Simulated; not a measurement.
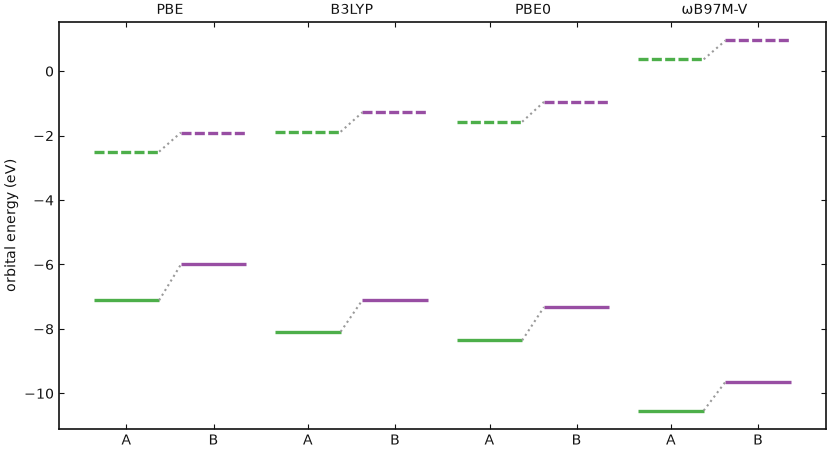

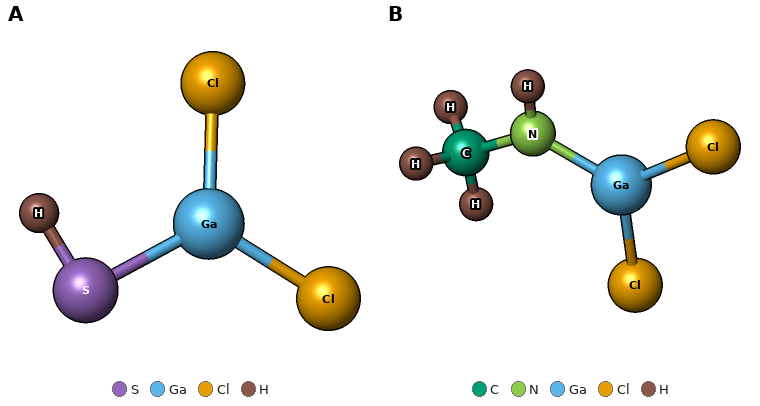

One change: A, GaHSCl₂ (SMILES [SH][Ga]([Cl])[Cl]), becomes B, CH₄Cl₂GaN (SMILES C[NH][Ga]([Cl])[Cl]). SH on Ga is replaced by CH₄N (bound through N). HOMO (solid) and LUMO (dashed) computed in def2-TZVPP at PBE0-D4/def2-TZVP geometries, both minima by their frequencies, gas phase. Empty levels above zero depend strongly on the basis.

**What does the change do to HOMO and LUMO?**

PBE: the HOMO rises by 1.11 eV, the LUMO rises by 0.59 eV, and the separation goes from 4.61 to 4.09 eV. B3LYP: the HOMO rises by 0.99 eV, the LUMO rises by 0.60 eV, and the separation goes from 6.21 to 5.83 eV. PBE0: the HOMO rises by 1.03 eV, the LUMO rises by 0.62 eV, and the separation goes from 6.78 to 6.37 eV. ωB97M-V: the HOMO rises by 0.89 eV, the LUMO rises by 0.58 eV, and the separation goes from 10.90 to 10.59 eV.

**Do the functionals agree on the effect?**

They agree on the direction for both levels; the HOMO shift lies between 0.89 and 1.11 eV and the LUMO shift between 0.58 and 0.62 eV, while the separations themselves differ by up to 6.5 eV between functionals.

Note: one conformer of each flexible molecule.
